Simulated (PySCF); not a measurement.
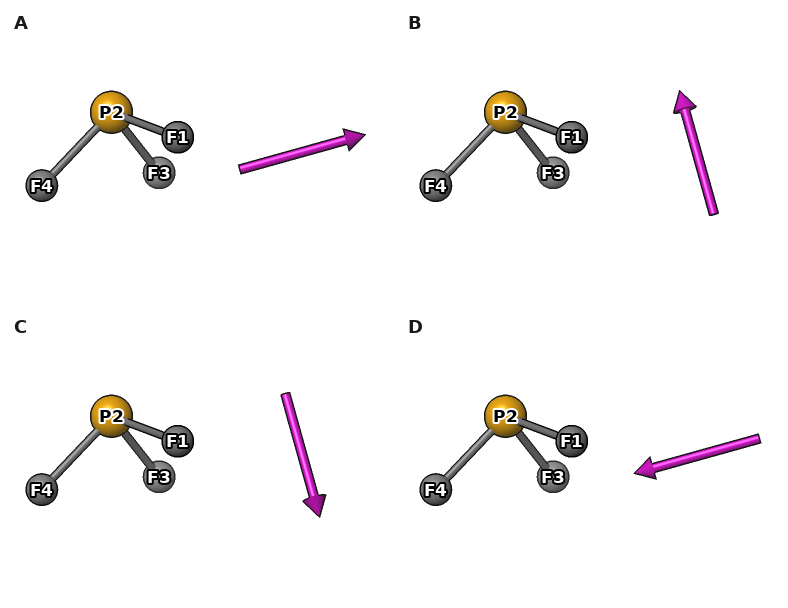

The same molecule four times, each with an arrow. The computed structure is the end point of a GFN2-xTB optimisation. No frequency run is at hand to confirm it as a minimum. Properties computed with B3LYP/pcJ-1, gas phase (PySCF 2.14.0).

Which arrow points along the dipole moment, from the negative to the positive end?

Answer. B. The dipole moment is 1.89 D; it points from the side of F1, F3, F4 to the side of P2 (the outermost atoms at the two ends).

The geometry is semi-empirical. Around P such bond lengths and angles can be off by a tenth of an ångström or more and by several degrees, and values that hang on the shape move with them.

Timing: the B3LYP/pcJ-1 indirect spin-spin coupling run behind this (4 atoms in its input) took 5.7 s of wall time on one thread (processor not recorded).
